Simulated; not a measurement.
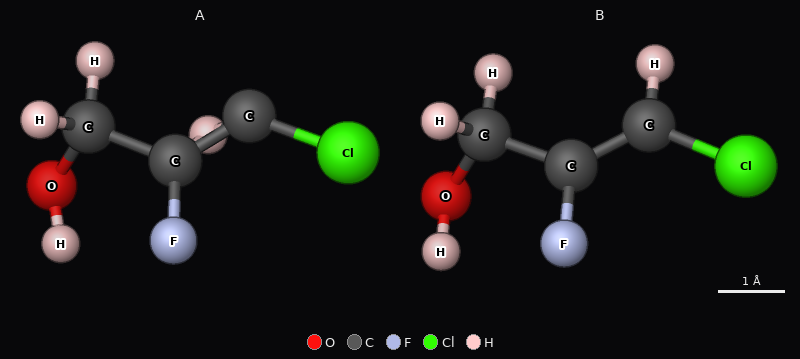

Two geometries of C$_{3}$H$_{4}$ClFO, drawn at one scale. One is the start of a relaxation, the other its converged end. Style: ball-and-stick. Shown at a tilt.

The calculation used RKS PBE-D4/6-31G* in the program. Settings: no spin polarisation; force threshold 0.02 eV/Å; at most 50 steps.

### Which of the two is the end point?

Structure B is the relaxed one. The run was meant to prepare an end point of a later path (hydrogen shift) calculation, from a guessed geometry; whether the relaxed structure still is that end point isn't judged here. The atom that moves furthest after the best rigid fit is an H atom (1.31 Å). By element the largest moves are H 1.31 Å, Cl 0.21 Å, O 0.19 Å, C 0.18 Å, F 0.15 Å. Among the contacts that change: C–H 1.090 → 2.123 Å, C–F 1.383 → 1.358 Å, C–C 1.318 → 1.341 Å, C–Cl 1.713 → 1.734 Å. Bonds break, among them: C–H (1.09 → 2.12 Å). Among the angles between lasting bonds that change: C–C–H 52.7° → 121.3°, Cl–C–H 133.8° → 115.3°, O–C–H 111.7° → 106.9°. After 16 geometry steps the energy has fallen by 408.1 kJ/mol. The largest force component goes from 8.2 to 0.017 eV/Å.

The PBE-D4/6-31G* relaxation behind this (10 atoms in its input) took 40 s (wall time) on 2 threads of Intel Xeon Platinum 8259CL (Skylake/Cascade Lake), with a peak memory of 0.24 GiB. Command: `dft run input.yaml --threads 2 --pin off --max-ram 3072MiB --backend cpu --events-out ev --progress --plain --runs-dir out`. The host was shared, and the program was a development build.
